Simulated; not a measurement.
## Y on Al(100): change of the work function

Wanted: Δφ(θ) for Y/Al(100), starting from the hollow site.

Method: plane-wave DFT, PBE, built-in PAW, in the first sound run; inputs show where later runs differ.

### Step 1. Set-up

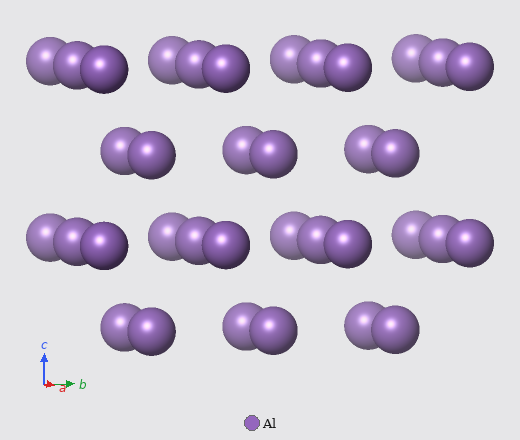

Start, viewed from the side, with the c axis up; aluminium purple. 2×3×1 cells are drawn. Some periodic images of atoms are drawn too.

The cell holds 4 atoms: 4 Al. Its edges and angles: a = 2.864 Å, b = 2.864 Å, c = 24.075 Å, α = 90.0°, β = 90.0°, γ = 90.0°. Vacuum lies along c.

Coordinates:

```cif
data_structure
_symmetry_space_group_name_H-M 'P 1'
_symmetry_Int_Tables_number 1
_cell_length_a 2.8638
_cell_length_b 2.8638
_cell_length_c 24.0750
_cell_angle_alpha 90.000
_cell_angle_beta 90.000
_cell_angle_gamma 90.000
_cell_volume 197.45
loop_
_atom_site_label
_atom_site_type_symbol
_atom_site_fract_x
_atom_site_fract_y
_atom_site_fract_z
_atom_site_occupancy
Al1 Al 0.50000 0.50000 0.37383 1
Al2 Al 0.00000 0.00000 0.45794 1
Al3 Al 0.50000 0.50000 0.54206 1
Al4 Al 0.00000 0.00000 0.62617 1
```

### Step 2. The clean slab

The bare slab comes first, as the zero from which every change is counted. The two lowest layers are held at bulk places and the upper ones relax. The dipole correction removes the false field that a one-sided slab makes across the periodic vacuum, so each face gets a flat vacuum level of its own.

input.yaml reads:

```yaml
crystal:
  lattice:
    - [2.8637824638, 0.0, 0.0]
    - [0.0, 2.8637824638, 0.0]
    - [0.0, 0.0, 24.075]
  atoms:
    - { symbol: Al, position: [0.5, 0.5, 0.3738317757] }
    - { symbol: Al, position: [0.0, 0.0, 0.4579439252] }
    - { symbol: Al, position: [0.5, 0.5, 0.5420560748] }
    - { symbol: Al, position: [0.0, 0.0, 0.6261682243] }
kpoints:
  mp_grid: { grid: [10, 10, 1] }
hamiltonian:
  xc: pbe
scf:
  occupations: { method: fermi_dirac, width: 0.1 }
  convergence: { dr2_threshold: 1.0e-08 }
efield:
  axis: 3
  dipole_correction: true
  ramp_position: 0.97
  ramp_width: 0.06
relax:
  f_tol: 0.02
  max_steps: 60
  constraints: [{ sites: [0, 1] }]
output:
  write_potential: true
  write_density: true
  volumetric_format: npy
```

On the command line:

```sh
> dft run input.yaml --threads 4 --pin off --max-ram 6144MiB --backend cpu --events-out ev --progress --plain --runs-dir out
```

Numbers of over 12 decimals in the logs are rounded to 6 here.

The log of the run:

```text
Engine: dft, x86_64-unknown-linux-gnu
Pseudopotentials: kind: paw
Pseudopotential: Al, paw, valence charge 3, recommended cutoff 420 eV (normal), Al.paw
Functional definition: PBE
  parameter kappa = 0.804
  parameter beta = 0.066725
  exchange = pbe_x(kappa = kappa, mu = beta*pi^2/3)
  correlation = pbe_c(beta = beta)
Crystal: 4 atoms, lattice volume = 197.445 Å³
Basis set: ecut = 420 eV, 3877 PW (Γ), exchange–correlation on 40×40×324 points (8 copies of the dense FFT grid, shifted against one another)
Bands: 10, of which v1, the nominal top of the filled ones, is band 6 counted from 1 (5 counted from 0)
Symmetry: 8 space group operations
k-points: 21 of 100
Non-local potential: Al, projectors of the file, l = 0: 2, l = 1: 2, l = 2: 1
PAW form: soft (Blöchl's): semilocal exchange-correlation on the pseudo side does not see the compensation charge
PAW one-centre angular grid: Al, 110 points (default); XC on 64 Gauss nodes
Initial density: superposition of atomic densities (neutral atoms: chi_scale 0, normalization atom), corrected by the library's trained network
Initial wavefunctions: pseudopotential atomic-orbital guess
Functional: x = pbe(κ = 0.804, μ = 0.219515), c = pbe(β = 0.066725)
SCF iter   1: F=—  HF=-2149.024311 eV  |F-HF|=—  |Δ(HF+E_count)|=         —  Δρ=1.17e-3  dr2=6.88e-3  ethr=1.77e-3  p=0.000 e·Å  D=5.96e-14 V/Å  ΔV_dip=-0.00 eV  dr2_dipole=2.56e-11  V_vac-E_F(+/−)=4.18/4.18 eV  ⟨swp⟩=8.0  Hψ=1869  notcnv=0
efield: sawtooth ramp at fractional position 0.9700 (set: `efield.ramp_position`, or a place that a band, a saddle search or an elastic batch's reference lends), width 0.0600; the density the first Hamiltonian is built on has a dipole p = 0.000 e·Å; the dipole correction subtracts the counter field D = 5.96e-14 V/Å, which shifts the + side's vacuum level by -0.00 eV against the − side's; the planar-averaged density in the ramp window peaks in size at 7.4e-6 e/Å³
preconditioner: auto → LDOS  [metal: Δε(μ)=0.082 eV  Ē_g=6.208 eV  σ=0.100 eV  W_gap=0.20  n_scr=12 (ndim 8)  ℏωp=9.2 eV  f_vac=0.539  D(μ)=2.20/eV (n_scr^D=10)  β→1.0]
SCF iter   2: F=—  HF=-2149.023751 eV  |F-HF|=—  |Δ(HF+E_count)|=   5.60e-4  Δρ=3.01e-4  dr2=2.23e-4  ethr=5.73e-5  p=0.000 e·Å  D=1.54e-5 V/Å  ΔV_dip=-0.00 eV  dr2_dipole=4.70e-10  V_vac-E_F(+/−)=4.35/4.35 eV  ⟨swp⟩=2.4  Hψ=510  notcnv=0
SCF iter   3: F=—  HF=-2149.023943 eV  |F-HF|=—  |Δ(HF+E_count)|=   1.92e-4  Δρ=9.38e-5  dr2=6.22e-5  ethr=1.86e-6  p=0.000 e·Å  D=9.14e-7 V/Å  ΔV_dip=-0.00 eV  dr2_dipole=3.97e-13  V_vac-E_F(+/−)=4.35/4.35 eV  ⟨swp⟩=2.4  Hψ=387  notcnv=0
SCF iter   4: F=—  HF=-2149.024117 eV  |F-HF|=—  |Δ(HF+E_count)|=   1.74e-4  Δρ=2.94e-5  dr2=1.97e-6  ethr=5.18e-7  p=0.000 e·Å  D=1.50e-6 V/Å  ΔV_dip=-0.00 eV  dr2_dipole=3.69e-11  V_vac-E_F(+/−)=4.35/4.35 eV  ⟨swp⟩=2.6  Hψ=340  notcnv=0
SCF iter   5: F=—  HF=-2149.024120 eV  |F-HF|=—  |Δ(HF+E_count)|=   3.12e-6  Δρ=4.03e-6  dr2=7.97e-8  ethr=1.64e-8  p=0.000 e·Å  D=4.33e-7 V/Å  ΔV_dip=-0.00 eV  dr2_dipole=1.50e-12  V_vac-E_F(+/−)=4.35/4.35 eV  ⟨swp⟩=2.5  Hψ=384  notcnv=0
SCF iter   6: F=-2149.024120 eV  HF=-2149.024120 eV  |F-HF|=6.93e-9  |Δ(HF+E_count)|=   8.31e-8  Δρ=5.83e-7  dr2=2.90e-9  ethr=8.33e-11  p=-0.000 e·Å  D=-4.78e-8 V/Å  ΔV_dip=0.00 eV  dr2_dipole=2.63e-13  V_vac-E_F(+/−)=4.34/4.34 eV  ⟨swp⟩=10.0  Hψ=1477  notcnv=0
SCF 1 converged in 6 iterations: F = -2149.024120 eV  dr2 = 2.90e-9
  greatest PAW one-centre occupation: 0.476 electrons in one spin orbital (limit 2), on the Al atom at site 0 (counted from 0), in its partial waves of l = 0
relax step   1: F+E_penalty+E_count = -2149.02412048 eV  Δ(F+E_penalty+E_count) = +0.000e0 eV  max|allowed force component| = 1.720e-1 eV/Å  Δτ_max = 0.0000 Å  (6 SCF iters, accepted)
Initial density: handed on by an earlier stage of this run
Initial wavefunctions: those handed on with the density
iter 1 solved again at ethr=9.27e-4 eV; its pass at ethr=3.10e-3 eV (dr2=1.11e-1 eV) is discarded
SCF iter   1: F=—  HF=-2149.049538 eV  |F-HF|=—  |Δ(HF+E_count)|=         —  Δρ=2.50e-3  dr2=1.04e-1  ethr=9.27e-4  p=-0.000 e·Å  D=-5.58e-8 V/Å  ΔV_dip=0.00 eV  dr2_dipole=1.41e-2  V_vac-E_F(+/−)=4.34/4.34 eV  ⟨swp⟩=1.3  Hψ=1606  notcnv=0
efield: sawtooth ramp at fractional position 0.9700 (set: `efield.ramp_position`, or a place that a band, a saddle search or an elastic batch's reference lends), width 0.0600; the density the first Hamiltonian is built on has a dipole p = -0.000 e·Å; the dipole correction subtracts the counter field D = -5.58e-8 V/Å, which shifts the + side's vacuum level by +0.00 eV against the − side's; the planar-averaged density in the ramp window peaks in size at 1.1e-7 e/Å³
preconditioner: auto → LDOS  [metal: Δε(μ)=0.106 eV  Ē_g=6.100 eV  σ=0.100 eV  W_gap=0.25  n_scr=12 (ndim 8)  ℏωp=9.2 eV  f_vac=0.527  D(μ)=2.23/eV (n_scr^D=10)  β→1.0]
SCF iter   2: F=—  HF=-2149.038887 eV  |F-HF|=—  |Δ(HF+E_count)|=   1.07e-2  Δρ=7.61e-4  dr2=1.54e-2  ethr=8.68e-4  p=0.001 e·Å  D=5.53e-4 V/Å  ΔV_dip=-0.01 eV  dr2_dipole=4.23e-3  V_vac-E_F(+/−)=4.33/4.34 eV  ⟨swp⟩=1.9  Hψ=258  notcnv=0
SCF iter   3: F=—  HF=-2149.038248 eV  |F-HF|=—  |Δ(HF+E_count)|=   6.39e-4  Δρ=2.45e-4  dr2=3.33e-4  ethr=1.28e-4  p=0.001 e·Å  D=9.29e-4 V/Å  ΔV_dip=-0.02 eV  dr2_dipole=3.91e-5  V_vac-E_F(+/−)=4.31/4.33 eV  ⟨swp⟩=1.9  Hψ=298  notcnv=0
SCF iter   4: F=—  HF=-2149.038312 eV  |F-HF|=—  |Δ(HF+E_count)|=   6.35e-5  Δρ=5.07e-5  dr2=4.31e-5  ethr=2.78e-6  p=0.001 e·Å  D=7.18e-4 V/Å  ΔV_dip=-0.02 eV  dr2_dipole=1.95e-6  V_vac-E_F(+/−)=4.31/4.32 eV  ⟨swp⟩=2.3  Hψ=358  notcnv=0
SCF iter   5: F=—  HF=-2149.038507 eV  |F-HF|=—  |Δ(HF+E_count)|=   1.95e-4  Δρ=1.29e-5  dr2=3.67e-6  ethr=3.59e-7  p=0.001 e·Å  D=8.74e-4 V/Å  ΔV_dip=-0.02 eV  dr2_dipole=7.27e-7  V_vac-E_F(+/−)=4.30/4.33 eV  ⟨swp⟩=2.0  Hψ=299  notcnv=0
SCF iter   6: F=—  HF=-2149.038507 eV  |F-HF|=—  |Δ(HF+E_count)|=   3.72e-8  Δρ=2.55e-6  dr2=1.16e-7  ethr=3.06e-8  p=0.001 e·Å  D=9.04e-4 V/Å  ΔV_dip=-0.02 eV  dr2_dipole=2.42e-8  V_vac-E_F(+/−)=4.30/4.32 eV  ⟨swp⟩=1.7  Hψ=266  notcnv=0
SCF iter   7: F=-2149.038507 eV  HF=-2149.038507 eV  |F-HF|=3.65e-9  |Δ(HF+E_count)|=   5.32e-8  Δρ=6.84e-7  dr2=2.93e-9  ethr=8.33e-11  p=0.001 e·Å  D=9.18e-4 V/Å  ΔV_dip=-0.02 eV  dr2_dipole=3.64e-11  V_vac-E_F(+/−)=4.30/4.32 eV  ⟨swp⟩=9.9  Hψ=1462  notcnv=0
SCF 2 converged in 7 iterations: F = -2149.038507 eV  dr2 = 2.93e-9
  greatest PAW one-centre occupation: 0.478 electrons in one spin orbital (limit 2), on the Al atom at site 3 (counted from 0), in its partial waves of l = 0
relax step   2: F+E_penalty+E_count = -2149.03850683 eV  Δ(F+E_penalty+E_count) = -1.439e-2 eV  max|allowed force component| = 6.225e-2 eV/Å  Δτ_max = 0.1950 Å  (7 SCF iters, accepted)
SCF iter   1: F=—  HF=-2149.042203 eV  |F-HF|=—  |Δ(HF+E_count)|=         —  Δρ=7.85e-4  dr2=9.68e-3  ethr=9.80e-4  p=0.001 e·Å  D=9.18e-4 V/Å  ΔV_dip=-0.02 eV  dr2_dipole=1.86e-3  V_vac-E_F(+/−)=4.30/4.32 eV  ⟨swp⟩=3.7  Hψ=921  notcnv=0
efield: sawtooth ramp at fractional position 0.9700 (set: `efield.ramp_position`, or a place that a band, a saddle search or an elastic batch's reference lends), width 0.0600; the density the first Hamiltonian is built on has a dipole p = 0.001 e·Å; the dipole correction subtracts the counter field D = 9.18e-4 V/Å, which shifts the + side's vacuum level by -0.02 eV against the − side's; the planar-averaged density in the ramp window peaks in size at 7.4e-8 e/Å³
preconditioner: auto → LDOS  [metal: Δε(μ)=0.147 eV  Ē_g=6.146 eV  σ=0.100 eV  W_gap=0.33  n_scr=12 (ndim 8)  ℏωp=9.2 eV  f_vac=0.533  D(μ)=2.19/eV (n_scr^D=10)  β→1.0]
SCF iter   2: F=—  HF=-2149.040948 eV  |F-HF|=—  |Δ(HF+E_count)|=   1.26e-3  Δρ=2.24e-4  dr2=8.62e-4  ethr=8.07e-5  p=0.001 e·Å  D=8.33e-4 V/Å  ΔV_dip=-0.02 eV  dr2_dipole=1.53e-4  V_vac-E_F(+/−)=4.31/4.33 eV  ⟨swp⟩=2.3  Hψ=465  notcnv=0
SCF iter   3: F=—  HF=-2149.040915 eV  |F-HF|=—  |Δ(HF+E_count)|=   3.35e-5  Δρ=6.24e-5  dr2=2.47e-5  ethr=7.18e-6  p=0.001 e·Å  D=5.61e-4 V/Å  ΔV_dip=-0.01 eV  dr2_dipole=1.76e-6  V_vac-E_F(+/−)=4.31/4.33 eV  ⟨swp⟩=1.9  Hψ=295  notcnv=0
SCF iter   4: F=—  HF=-2149.041098 eV  |F-HF|=—  |Δ(HF+E_count)|=   1.83e-4  Δρ=1.32e-5  dr2=1.63e-6  ethr=2.06e-7  p=0.001 e·Å  D=6.55e-4 V/Å  ΔV_dip=-0.02 eV  dr2_dipole=1.35e-8  V_vac-E_F(+/−)=4.31/4.33 eV  ⟨swp⟩=2.4  Hψ=351  notcnv=0
SCF iter   5: F=—  HF=-2149.041096 eV  |F-HF|=—  |Δ(HF+E_count)|=   1.23e-6  Δρ=3.47e-6  dr2=9.31e-8  ethr=1.36e-8  p=0.001 e·Å  D=6.42e-4 V/Å  ΔV_dip=-0.02 eV  dr2_dipole=6.06e-9  V_vac-E_F(+/−)=4.32/4.33 eV  ⟨swp⟩=2.5  Hψ=339  notcnv=0
SCF iter   6: F=-2149.041096 eV  HF=-2149.041096 eV  |F-HF|=7.29e-9  |Δ(HF+E_count)|=   5.72e-8  Δρ=7.82e-7  dr2=3.15e-9  ethr=8.33e-11  p=0.001 e·Å  D=6.39e-4 V/Å  ΔV_dip=-0.02 eV  dr2_dipole=4.65e-11  V_vac-E_F(+/−)=4.32/4.33 eV  ⟨swp⟩=9.5  Hψ=1429  notcnv=0
SCF 3 converged in 6 iterations: F = -2149.041096 eV  dr2 = 3.15e-9
relax step   3: F+E_penalty+E_count = -2149.04109648 eV  Δ(F+E_penalty+E_count) = -2.590e-3 eV  max|allowed force component| = 1.518e-2 eV/Å  Δτ_max = 0.0640 Å  (6 SCF iters, accepted)
NSCF: frozen V_eff on 21 k-points
the search or the solves at the SCF's close seem to have found levels that the self-consistency loop had missed (the run counts 1). By its estimate they hold under 1e-12 electrons; where the run keeps them, the occupations were computed again with them
WARN: The output density's exchange-correlation potential varies sharply where the density is thin. Do not read a vacuum level from v_tot or v_xc, or from such a field of the output density. On a cell that repeats whose density bears no net charge and no dipole along the vacuum's axis use v_es (v_loc + v_h of the components); under efield.dipole_correction with no amplitude use v_es + v_field, which holds any externa [...]
SCF converged after 6 iterations
Free energy (F): -2149.041096 eV
Harris-Foulkes:  -2149.041096 eV  (|F-HF|=7.29e-9)
Internal energy: -2148.971543 eV  (E = F + TS)
E sigma→0 (E₀):  -2149.006320 eV
Entropy (-TS):   -0.069553 eV (-17.388 meV/atom)
Fermi energy:    -0.159495 eV
Dipole field:    D = 0.000648 V/Å  (p = 0.000708 e·Å, saw-weighted, corrected)
Work function:   Φ+ = 4.3154 eV   Φ− = 4.3310 eV
Levels:          The Fermi level and band energies are counted from a zero that moves with the ramp; work functions are not
--- Per-component energies (eV) ---
  E_band       = -49.959346
  E_kinetic    = 84.921119
  E_local      = -2702.669801  (includes V_loc(G=0)·N_el)
  E_nonlocal   = 41.869472
  E_hartree    = 1325.791539
  E_xc         = -155.529253
  E_vxc        = -111.249436  (∫ρ·V_xc dr)
  E_paw        = -1869.047449  (= ΣΔE_a)
  E_vpaw       = -14.412949  (= ΣTr[D̂ρ^β])
  E_aug_tail   = -0.000008  (compensation charges beyond the density's cutoff)
  E_efield     = 0.000000  (sawtooth field / dipole correction)
  E_vefield    = -0.000410  (∫n·V_field dr)
  E_ewald      = 1125.692839
  E_smearing   = -0.069553  (= −TS)
  E_closure    = 0.000000  (closes the sum)
  Σ components = -2149.041096   (vs F -2149.041096, Δ=0.00e0)
--- Forces (eV/Å), atoms counted from 1 ---
  atom   1  Al    -0.00000000     0.00000000    -0.15943948
  atom   2  Al     0.00000000     0.00000000     0.13715307
  atom   3  Al    -0.00000000     0.00000000     0.01517797
  atom   4  Al    -0.00000000     0.00000000     0.00710662
  max |Σ_I F_I| component: 1.83e-6 eV/Å
--- Band table (eV; the first three rows and the last of 21) ---
  k-point 0: bands = ["-10.6376", "-9.3450", "-7.2131", "-4.4968", "-2.1719", "1.1678", "3.2419", "4.1184", "4.3728", "5.6490"]
  k-point 1: bands = ["-10.4577", "-9.1665", "-7.0365", "-4.3210", "-2.0045", "1.3310", "3.1663", "3.4145", "4.2998", "4.3254"]
  k-point 2: bands = ["-9.9196", "-8.6325", "-6.5080", "-3.7958", "-1.5046", "0.4087", "1.6347", "1.8723", "3.6938", "3.9629"]
  k-point 20: bands = ["-2.4891", "-2.4891", "-1.3042", "-1.3042", "-1.1920", "-1.1471", "0.1437", "0.1840", "0.7076", "0.7076"]
--- Relaxed structure (3 steps of the walk, 3 accepted, 0 SCFs on fresh bases) ---
  F+E_penalty+E_count = -2149.04109648 eV   max|allowed force component| = 1.518e-2 eV/Å
  atoms:
    - { symbol: Al, position: [0.5, 0.5, 0.373832] }
    - { symbol: Al, position: [0.0, 0.0, 0.457944] }
    - { symbol: Al, position: [0.5, 0.5, 0.545374] }
    - { symbol: Al, position: [0, 0.0, 0.631610] }
```

Wall time 3 s (4 threads of AMD EPYC 7R43, shared host); peak memory 0.44 GiB; 10 s of CPU time.

Relaxation path:

```csv
step,energy less that of the first step (eV),largest force component (eV/Å)
1,0.0000,0.1720
2,-0.0144,0.0623
3,-0.0170,0.0152
```

Forces are held to the 8 operations that the run works with; a distortion that breaks them can't arise in this run.

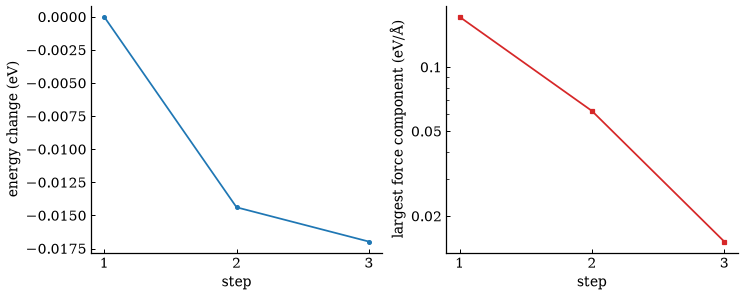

Energy and largest force along the relaxation.

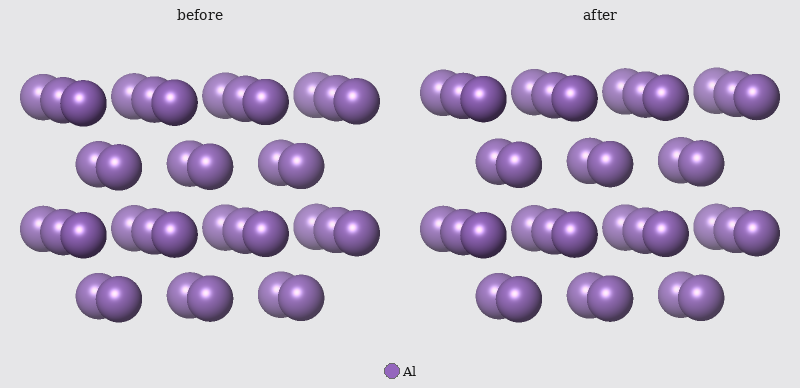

Before and after, at one scale.

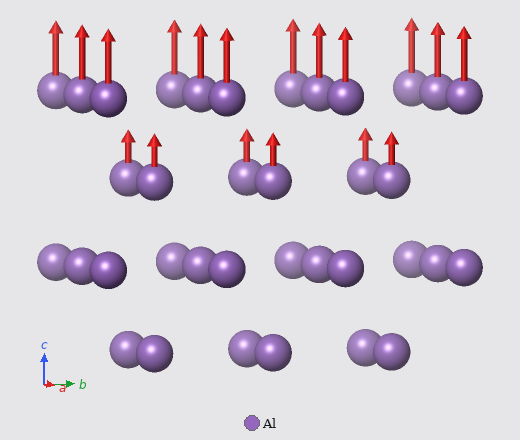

Displacements in the relaxation, exaggerated; the longest in the cell stands for 0.13 Å. 2×3×1 cells are drawn. Some periodic images of atoms are drawn too.

The atoms that moved most (Å):

```csv
atom,dx,dy,dz,length
Al4,0.000,0.000,0.131,0.131
Al3,0.000,0.000,0.080,0.080
```

The relaxed structure:

```cif
data_structure
_symmetry_space_group_name_H-M 'P 1'
_symmetry_Int_Tables_number 1
_cell_length_a 2.8638
_cell_length_b 2.8638
_cell_length_c 24.0750
_cell_angle_alpha 90.000
_cell_angle_beta 90.000
_cell_angle_gamma 90.000
_cell_volume 197.45
loop_
_atom_site_label
_atom_site_type_symbol
_atom_site_fract_x
_atom_site_fract_y
_atom_site_fract_z
_atom_site_occupancy
Al1 Al 0.50000 0.50000 0.37383 1
Al2 Al 0.00000 0.00000 0.45794 1
Al3 Al 0.50000 0.50000 0.54537 1
Al4 Al 0.00000 0.00000 0.63161 1
```

This step gave:

* energy at zero smearing: -2149.0063 eV
* work function, upper face: 4.315 eV
* dipole along the normal: 7.08e-4 e·Å

Running mean over 2.025 Å of the planar mean; the ramp of the sawtooth is left out. The electron's electrostatic potential energy less the Fermi level by z:

```csv
z (Å),electron's electrostatic potential energy less the Fermi level (eV)
4,4.33
6,4.27
8,-0.456
10,-4.56
12,-4.31
14,-4.35
16,-1.43
18,4.21
20,4.31
```

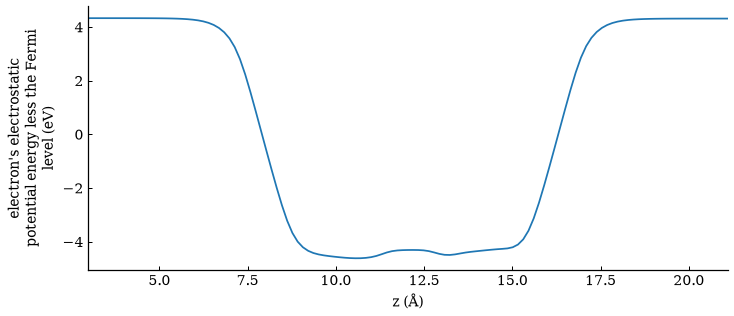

Electron's electrostatic potential energy less the Fermi level, plotted against z.

The relaxation took 3 steps and lowered the energy by 0.017 eV; the largest force on the free atoms ends at 0.015 eV/Å.

The work function of the upper face is 4.32 eV.

[end of part 1 of 5]

[Logs are printed without paths, hosts, clocks, repeated set-up lines and the standing remarks that a program may print on its own settings, such as how far it seeks lower states.]

[Hosts, paths, dates, database ids (printed as entryN), source tags and the programs' standing remarks are cut or masked in the printed files.]

[Maps of the electrostatic potential energy from the program leave out the sawtooth potential of an applied field or a dipole correction, so their vacuum need not be flat; planar profiles and work functions include it.]
